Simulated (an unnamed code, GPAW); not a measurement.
# butane-1,4-diamine between two Ir chains: relaxation, then transmission at several levels, part 2 of 4

How well does butane-1,4-diamine between two Ir chains conduct once its atoms have relaxed, and how much do cheaper levels lose?

GPAW 26.7.0 and the unnamed code; unnamed-code plane waves; relaxation of the junction with the lead ends held; PAW set soft_1 (the session's first sound run).

So far: The structure; Relaxation.

### 2. Relaxation (continued)

The steps of the relaxation (22 of 25):

| step | energy less that of the first step (eV) | largest force component (eV/Å) |
| --- | --- | --- |
| 1 | 0.0000 | 2.9197 |
| 2 | -0.7665 | 1.2821 |
| 3 | -1.1557 | 0.8471 |
| 4 | -1.4259 | 0.6487 |
| 6 | -1.8914 | 0.3246 |
| 7 | -2.0244 | 0.2650 |
| 8 | -2.0893 | 0.0705 |
| 9 | -2.1011 | 0.0348 |
| 10 | -2.1038 | 0.0461 |
| 11 | -2.1056 | 0.0715 |
| 12 | -2.1094 | 0.0276 |
| 14 | -2.1159 | 0.1322 |
| 15 | -2.1193 | 0.2173 |
| 16 | -2.1230 | 0.2728 |
| 17 | -2.1352 | 0.1682 |
| 18 | -2.1465 | 0.0317 |
| 19 | -2.1510 | 0.1048 |
| 20 | -2.1535 | 0.1076 |
| 22 | -2.1578 | 0.0350 |
| 23 | -2.1584 | 0.0435 |
| 24 | -2.1587 | 0.0332 |
| 25 | -2.1589 | 0.0264 |

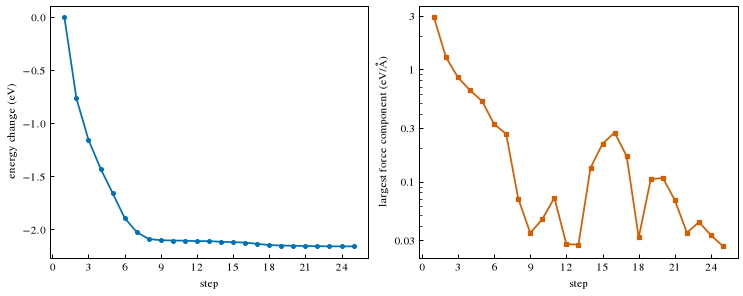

Energy and largest force along the relaxation.

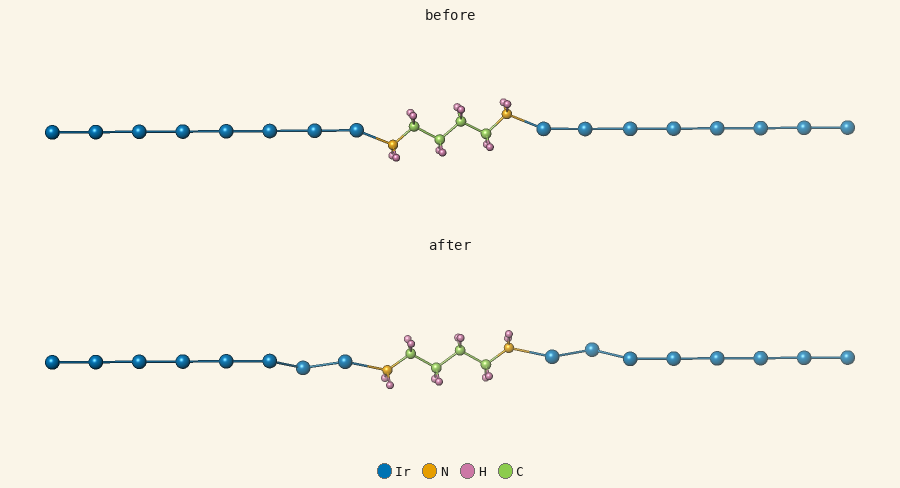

The structure before and after the relaxation, drawn at the same scale.

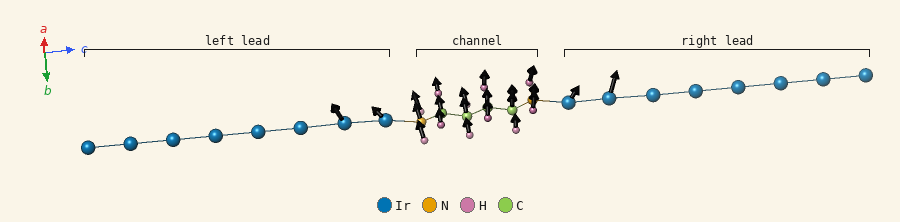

Displacements in the relaxation, scaled; the longest in the cell stands for 1.39 Å.

The atoms that moved most (Å):

| atom | dx | dy | dz | length |
| --- | --- | --- | --- | --- |
| Ir7 | -0.446 | -1.221 | -0.489 | 1.388 |
| Ir28 | 0.417 | -1.218 | 0.490 | 1.377 |
| H24 | -0.386 | -1.065 | 0.336 | 1.182 |
| H11 | 0.335 | -1.049 | -0.288 | 1.138 |
| H10 | 0.065 | -1.109 | -0.217 | 1.132 |
| H25 | -0.061 | -1.080 | 0.190 | 1.098 |
| N9 | 0.188 | -0.983 | -0.199 | 1.020 |
| N26 | -0.260 | -0.944 | 0.203 | 0.999 |

Numbers from this step:

```yaml
free_energy: -192894.9087 eV
smearing_term_ts: 1.592 eV
symmetry_operations: 1
```

The relaxation lowered the energy of the cell by 2.16 eV.

### 3. Plane-wave reference (PBE)

A plane-wave run comes first: its basis does not favour the atoms, so it serves as the reference for the orbital bases.

This step: unnamed-code plane waves; Landauer transmission by layers, zero bias; PAW set soft_1 (unnamed code).

Input file input.yaml:

```yaml
crystal:
  lattice:
    - [9.2571425044, 0.0, 0.0]
    - [0.0, 9.0, 0.0]
    - [0.0, 0.0, 44.3654945588]
  atoms:
    - { symbol: Ir, position: [0.5, 0.5, 0.0259210454] }
    - { symbol: Ir, position: [0.5, 0.5, 0.0777631363] }
    - { symbol: Ir, position: [0.5, 0.5, 0.1296052272] }
    - { symbol: Ir, position: [0.5, 0.5, 0.181447318] }
    - { symbol: Ir, position: [0.5, 0.5, 0.2332894089] }
    - { symbol: Ir, position: [0.5, 0.5, 0.2851314997] }
    - { symbol: Ir, position: [0.4517192872, 0.3601547231, 0.3277020968] }
    - { symbol: Ir, position: [0.4888440062, 0.4201053099, 0.3766146019] }
    - { symbol: "N", position: [0.4373563372, 0.3919232294, 0.4275252081] }
    - { symbol: H, position: [0.3561508285, 0.4692387435, 0.4291180053] }
    - { symbol: H, position: [0.386865988, 0.2906392864, 0.4266020629] }
    - { symbol: H, position: [0.5937719054, 0.5037724655, 0.4536189867] }
    - { symbol: H, position: [0.6091495992, 0.3083113358, 0.4535404372] }
    - { symbol: C, position: [0.5314684153, 0.4001861047, 0.4551859419] }
    - { symbol: C, position: [0.4495952018, 0.3940070937, 0.4858063617] }
    - { symbol: H, position: [0.3759265347, 0.4901045919, 0.4870747262] }
    - { symbol: H, position: [0.3806316675, 0.2941561863, 0.4861606744] }
    - { symbol: H, position: [0.615278059, 0.2915117117, 0.5138492879] }
    - { symbol: H, position: [0.6241386895, 0.4873102836, 0.512939982] }
    - { symbol: C, position: [0.5484492741, 0.3928876639, 0.5142049037] }
    - { symbol: C, position: [0.4667249128, 0.4008792339, 0.5448263584] }
    - { symbol: H, position: [0.3870815362, 0.3107884223, 0.5464648081] }
    - { symbol: H, position: [0.4066629356, 0.505856373, 0.5464022209] }
    - { symbol: H, position: [0.6088489996, 0.2879432465, 0.5734069031] }
    - { symbol: H, position: [0.6435566153, 0.4657793052, 0.5708926989] }
    - { symbol: "N", position: [0.5606320469, 0.3904026207, 0.5724835343] }
    - { symbol: Ir, position: [0.5099388887, 0.419560037, 0.623389302] }
    - { symbol: Ir, position: [0.5454950659, 0.359027406, 0.67231701] }
    - { symbol: Ir, position: [0.5, 0.5, 0.7148685003] }
    - { symbol: Ir, position: [0.5, 0.5, 0.7667105911] }
    - { symbol: Ir, position: [0.5, 0.5, 0.818552682] }
    - { symbol: Ir, position: [0.5, 0.5, 0.8703947728] }
    - { symbol: Ir, position: [0.5, 0.5, 0.9222368637] }
    - { symbol: Ir, position: [0.5, 0.5, 0.9740789546] }
kpoints:
  mp_grid: { grid: [1, 1, 2] }
hamiltonian:
  xc: pbe
  pseudopotentials: { kind: paw, paw: { folder: soft_1 } }
scf:
  occupations: { method: fermi_dirac, width: 0.1 }
output:
  transmission:
    leads: [[0, 1]]
    e_range: [-2, 2]
    de: 0.025
    kmesh: [1, 1]
    reduced_basis: true
  write_potential: true
  write_density: true
  volumetric_format: npy
  elf: true
```

Started as:

```console
$ dft run input.yaml --threads 4 --pin off --max-ram 8192MiB --backend cpu --events-out ev --progress --plain --runs-dir out
```

Numbers of over 12 decimals in the logs are rounded to 6 here.

The program printed:

```text
[...]
Crystal: 34 atoms, lattice volume = 3696.279 Å³
Basis set: ecut = 420 eV, 72273 PW (Γ)
Bands: 189, of which v1, the nominal top of the filled ones, is band 155 counted from 1 (154 counted from 0)
Symmetry: 1 space group operations
[...]
k-points: 2
[...]
SCF iter   1: F=—  HF=-192908.558644 eV  |F-HF|=—  |Δ(HF+E_count)|=         —  Δρ=3.37e-2  dr2=8.35e1  ethr=3.10e-3  ⟨swp⟩=6.5  Hψ=1484  notcnv=0  defer=13
[...]
SCF iter  14: F=-192894.908704 eV  HF=-192894.908704 eV  |F-HF|=9.11e-9  |Δ(HF+E_count)|=   6.37e-8  Δρ=6.84e-7  dr2=2.49e-8  ethr=3.23e-11  ⟨swp⟩=17.5  Hψ=1324  notcnv=0
SCF 1 converged in 14 iterations: F = -192894.908704 eV  dr2 = 2.49e-8
[...]
transmission: 55 of 330 steps passed
transmission: 110 of 330 steps passed
[...]
transmission: 330 of 330 steps passed
WARN: The output density's exchange-correlation potential varies sharply where the density is thin. Do not read a vacuum level from v_tot or v_xc, or from such a field of the output density. On a cell that repeats whose density bears no net charge and no dipole along the vacuum's axis use v_es (v_loc + v_h of the components); under efield.dipole_correction with no amplitude use v_es + v_field, which holds any externa [...]
SCF converged after 14 iterations
Free energy (F): -192894.908704 eV
[...]
Internal energy: -192893.316238 eV  (E = F + TS)
E sigma→0 (E₀):  -192894.112471 eV
Entropy (-TS):   -1.592466 eV (-46.837 meV/atom)
Fermi energy:    -2.869316 eV
[...]
--- Band table (eV) ---
  k-point 0: bands = [... 151 lower, -3.0235, -2.9607, -2.9472, -2.8942, -2.8630, -2.8486, -2.8298, -2.7192, ... 30 higher]
  k-point 1: bands = [... 151 lower, -3.0212, -2.9605, -2.9471, -2.8940, -2.8629, -2.8480, -2.8296, -2.7230, ... 30 higher]
--- Transmission ---
  basis      : 733 plane waves across, 55 finite elements along
  points     : 1, standing for a mesh of 1 x 1
  filling    : by the input's occupations and mesh, since the crystals that have channels conduct as metals do. If one of these is a semiconductor, that mesh has misplaced its level
  energies   : 161 from -2.000000 to 2.000000 eV about the Fermi level, 0.025000 eV apart; the leads are filled to 0.000000 eV, and channels, transmission and decay are at 0.000000 eV
  crystal 0  : Ir1, at the sites [0, 1], period 2.3000 Å, over 27.60 Å; its Hamiltonian steps by up to 13.6 meV
    offset         : up to 0.0000 Å between an atom of the period and one for which it stands
    filled         : 2.6 meV over the level at which it is neutral
    channels       : 6.000000e0 a spin
    conductance    : 5.4017e14 S/m² at 300 K; may be off by some 0.0 % by where its bands' edges are placed, 0.3 % from the distance to neutral
  junction   : crystal 0 to crystal 0, 0.70 to 42.76 Å
    transmission   : 2.930784e-3 a spin
    error estimate : 1.032096e-6 a spin from the reduction of the transverse basis, at the most 2.655882e-4 at 1.950000 eV
    conductance    : 2.8912e11 S/m² at 300 K (2.8862e11 on every other energy)
    error estimate : 0.2 % from the energy spacing and 0.0 % from band edges of the leads and from resonances (wavevectors taken as independent; lower de), 0.0 % from the reduction of the transverse basis, 7.5 % from the steps of its leads' Hamiltonians or their offsets (lay more layers), 0.1 % from the distance to neutral
    resistance     : 3.4569e0 Ω µm² beyond half of each lead's own
```

The job ended after 4 min (4 threads of Arm Neoverse V1, shared host; peak memory 6.3 GiB).

This step gave:

- lead level: 0 eV from the Fermi level
- transmission at the Fermi level (one spin): 0.002931
- open channels of the lead at the Fermi level (one spin): 6
- step of the potential along the lead: 13.6 meV
- offset of the lead: 0 Å
- filling of the lead less its bulk value, in size: 2.6 meV
- conductance: 0.003109 G₀

One spin. Transmission, zone mean against energy, zero at the Fermi level:

| energy (eV) | transmission, zone mean |
| --- | --- |
| -2.0000 | 2.2e-5 |
| -1.7500 | 4.4e-4 |
| -1.5000 | 0.00123 |
| -1.2500 | 2.9e-4 |
| -1.0000 | 3.3e-4 |
| -0.7500 | 1.6e-4 |
| -0.5000 | 3.0e-4 |
| -0.2500 | 0.00615 |
| 0.0000 | 0.00293 |
| 0.2500 | 0.00745 |
| 0.5000 | 0.00640 |
| 0.7500 | 0.00468 |
| 1.0000 | 0.00283 |
| 1.2500 | 0.00457 |
| 1.5000 | 0.00814 |
| 1.7500 | 0.00697 |
| 1.9500 | 0.972 |
| 2.0000 | 0.316 |

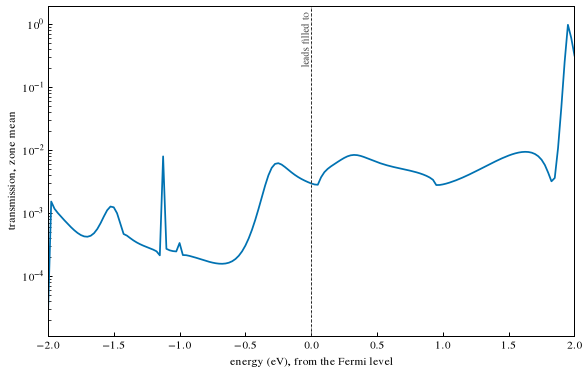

Transmission, zone mean, plotted against energy.

One spin. The open channels, zone mean by energy, zero at the Fermi level:

| energy (eV) | open channels, zone mean |
| --- | --- |
| -2.000 | 3 |
| -1.800 | 4 |
| -1.600 | 4 |
| -1.400 | 6 |
| -1.200 | 6 |
| -1.000 | 4 |
| -0.800 | 6 |
| -0.600 | 6 |
| -0.400 | 6 |
| -0.200 | 6 |
| 0.000 | 6 |
| 0.200 | 4 |
| 0.400 | 4 |
| 0.600 | 4 |
| 0.800 | 4 |
| 1.000 | 3 |
| 1.200 | 3 |
| 1.400 | 3 |
| 1.600 | 3 |
| 1.800 | 3 |
| 2.000 | 3 |

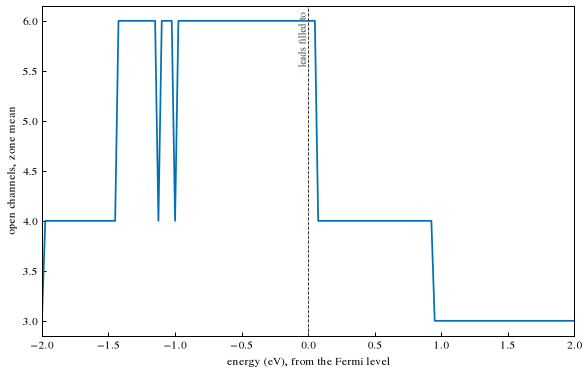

Open channels, zone mean, plotted against energy.

Crystal 0, spin -, k parallel (0, 0); distinct values, listed up to 1.5 1/Å. The Im kz of the slowest decaying states by energy, zero at the Fermi level:

| energy (eV) | decay 1 (Å⁻¹) | decay 2 (Å⁻¹) | decay 3 (Å⁻¹) | decay 4 (Å⁻¹) |
| --- | --- | --- | --- | --- |
| -2.000 | 0.0704 | 0.552 | 0.553 | 1.33 |
| -1.500 | 0.195 | 0.196 | 1.28 | 1.28 |
| -1.000 | 0.00101 | 1.23 | 1.23 | 1.29 |
| -0.500 | 1.17 | 1.18 | 1.24 | 1.35 |
| 0.000 | 1.12 | 1.12 | 1.18 | 1.30 |
| 0.500 | 0.412 | 0.412 | 1.06 | 1.06 |
| 1.000 | 0.0932 | 0.567 | 0.567 | 0.996 |
| 1.500 | 0.282 | 0.665 | 0.932 | 0.938 |
| 2.000 | 0.371 | 0.735 | 0.735 | 0.865 |

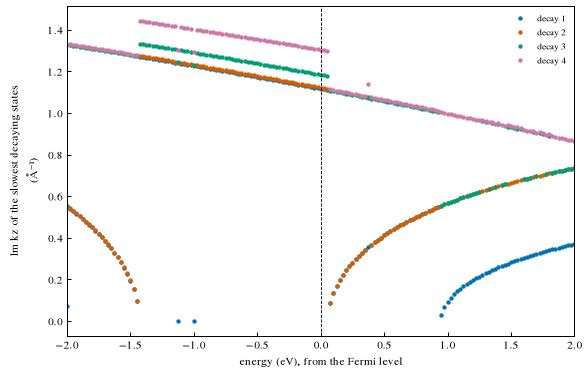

Im kz of the slowest decaying states, plotted against energy.

Crystal 0, spin -, k parallel (0, 0). Re kz of states that move upwards against energy, zero at the Fermi level:

| energy (eV) | channel 1 (Å⁻¹) | channel 2 (Å⁻¹) | channel 3 (Å⁻¹) | channel 4 (Å⁻¹) | channel 5 (Å⁻¹) | channel 6 (Å⁻¹) |
| --- | --- | --- | --- | --- | --- | --- |
| -2.000 | -0.683 | -0.683 | 0.705 | - | - | - |
| -1.500 | -0.603 | -0.603 | 0.410 | 0.748 | - | - |
| -1.000 | -0.527 | 0.525 | 0.588 | 0.794 | - | - |
| -0.500 | -0.454 | -0.454 | 0.719 | 0.825 | 0.825 | 0.854 |
| 0.000 | -0.382 | -0.381 | 0.804 | 0.949 | 1.21 | 1.21 |
| 0.500 | -0.310 | -0.309 | 0.857 | 1.09 | - | - |
| 1.000 | -0.235 | -0.235 | 0.900 | - | - | - |
| 1.500 | -0.155 | -0.154 | 0.939 | - | - | - |
| 2.000 | -0.0532 | -0.0518 | 0.978 | - | - | - |

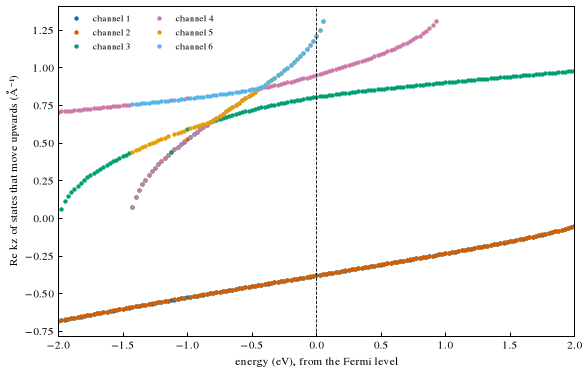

Re kz of states that move upwards against energy.

The electrostatic potential energy of an electron (with the applied field's), less the Fermi level, planar mean oscillates, so the rows of the table below give means over windows of 2.5 Å about each position, cut where the curve ends. Its first 14 maxima inside the range that stand out by 2 % of the span (Å: eV): 2.4: 5.27, 4.6: 5.27, 7.0: 5.24, 9.2: 5.17, 11.5: 4.99, 13.6: 4.15, 15.7: 4.36, 17.9: 3.58, 19.5: 2.20, 20.9: 2.27, 22.2: 2.06, 23.5: 2.27, 24.8: 2.20, 26.5: 3.58. Its first 14 minima: 1.2: 3.45, 3.4: 3.43, 5.8: 3.42, 8.0: 3.38, 10.4: 3.26, 12.7: 2.95, 14.5: 2.75, 16.9: 2.38, 19.1: 1.68, 20.1: 1.31, 21.6: 1.21, 22.8: 1.21, 24.3: 1.31, 25.3: 1.68.

The electrostatic potential energy of an electron (with the applied field's), less the Fermi level, planar mean by z; means over each step:

| z (Å) | electrostatic potential energy of an electron (with the applied field's), less the Fermi level, planar mean (eV) |
| --- | --- |
| 0.0 | 4.29 |
| 2.5 | 4.29 |
| 5.0 | 4.30 |
| 7.5 | 4.30 |
| 10.0 | 4.23 |
| 12.5 | 3.89 |
| 15.0 | 3.53 |
| 17.5 | 2.96 |
| 20.0 | 1.86 |
| 22.5 | 1.69 |
| 25.0 | 2.07 |
| 27.5 | 3.21 |
| 30.0 | 3.53 |
| 32.5 | 3.95 |
| 35.0 | 4.16 |
| 37.5 | 4.24 |
| 40.0 | 4.28 |
| 42.5 | 4.33 |

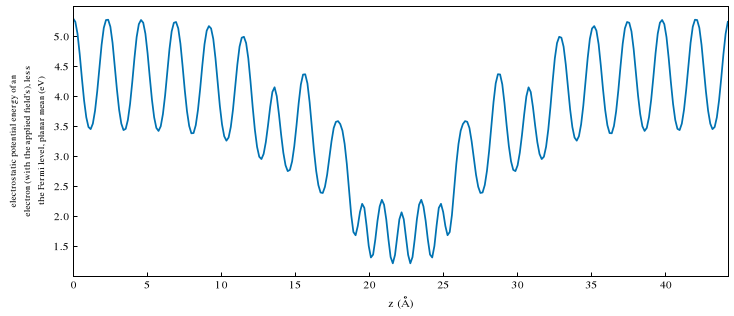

Electrostatic potential energy of an electron (with the applied field's), less the Fermi level, planar mean, plotted against z.

The valence density, planar mean oscillates, so the rows of the table below give means over windows of 2.22 Å about each position, cut where the curve ends. Its first 14 maxima inside the range that stand out by 2 % of the span (Å: e/Å³): 1.2: 0.175, 3.4: 0.174, 5.8: 0.175, 8.0: 0.174, 10.4: 0.176, 12.7: 0.174, 14.5: 0.177, 16.7: 0.179, 18.9: 0.0814, 20.1: 0.0679, 21.6: 0.0682, 22.8: 0.0682, 24.3: 0.0679, 25.4: 0.0814. Its first 14 minima: 2.4: 0.0274, 4.6: 0.0270, 7.0: 0.0273, 9.2: 0.0271, 11.5: 0.0276, 13.6: 0.0435, 15.7: 0.0325, 17.9: 0.0150, 19.7: 0.0497, 20.9: 0.0386, 22.2: 0.0476, 23.5: 0.0386, 24.7: 0.0498, 26.5: 0.0150.

Valence density, planar mean against z; means over each step:

| z (Å) | valence density, planar mean (e/Å³) |
| --- | --- |
| 1.11 | 0.0909 |
| 3.33 | 0.0909 |
| 5.55 | 0.0908 |
| 7.77 | 0.0907 |
| 9.99 | 0.0905 |
| 12.21 | 0.0916 |
| 14.43 | 0.0971 |
| 16.65 | 0.0922 |
| 18.87 | 0.0493 |
| 21.09 | 0.0545 |
| 23.31 | 0.0547 |
| 25.53 | 0.0486 |
| 27.75 | 0.0924 |
| 29.97 | 0.0977 |
| 32.19 | 0.0913 |
| 34.41 | 0.0903 |
| 36.63 | 0.0906 |
| 38.85 | 0.0908 |
| 41.07 | 0.0908 |
| 43.29 | 0.0965 |

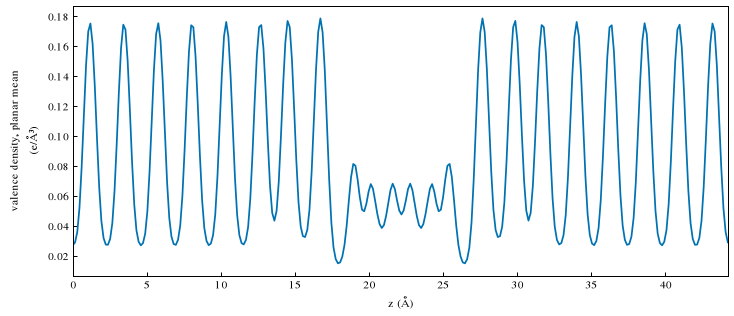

Valence density, planar mean, plotted against z.

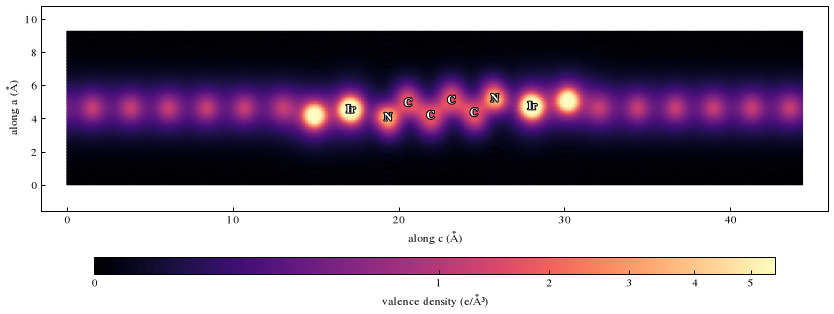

Valence density in the ca plane at fractional y = 0.400, with atoms of Ir and N and C within 0.2 Å of it. It is the smooth field of the valence electrons, not physical close to the nuclei. The colour scale is stretched toward low values.

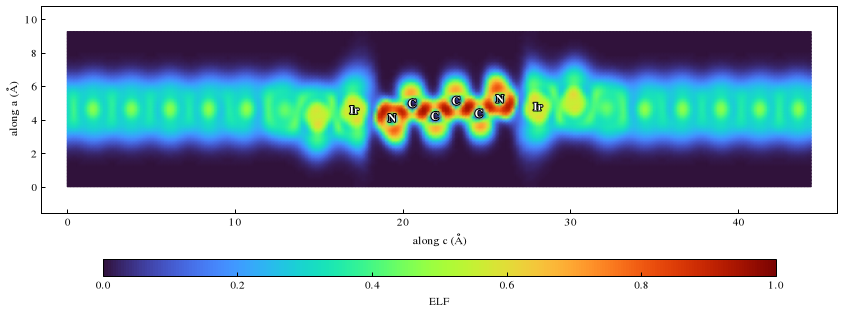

ELF in the ca plane at fractional y = 0.400, with atoms of Ir and N and C within 0.2 Å of it. It is the smooth field of the valence electrons, not physical close to the nuclei.

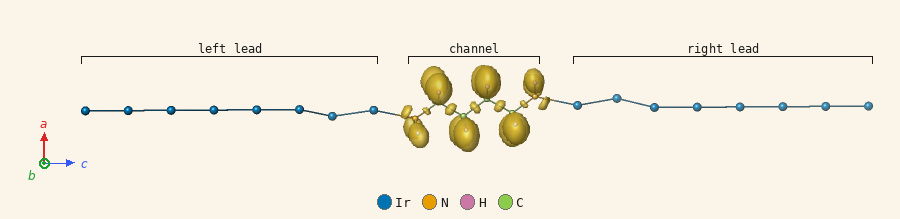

Surface of ELF = 0.85.

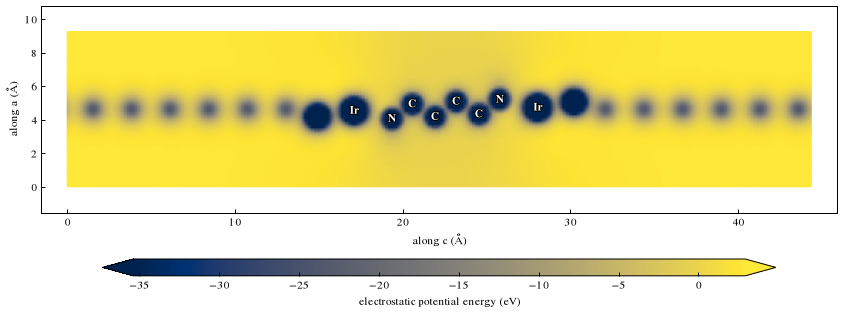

Electrostatic potential energy in the ca plane at fractional y = 0.400, with atoms of Ir and N and C within 0.2 Å of it. With pseudopotentials it is smooth inside the atoms' cores, unlike the true potential.

The largest of the program's own error estimates on the conductance is 7.5 %. T at the Fermi level is 0.00293 of 6 open channels a spin, without spin-orbit coupling, which is large for these atoms.

[end of part 2 of 4]

[Logs are printed without paths, hosts, clocks, repeated set-up lines and the standing remarks that a program may print on its own settings, such as how far it seeks lower states.]

[Hosts, paths, dates, database ids (printed as entryN), source tags and the programs' standing remarks are cut or masked in the printed files.]
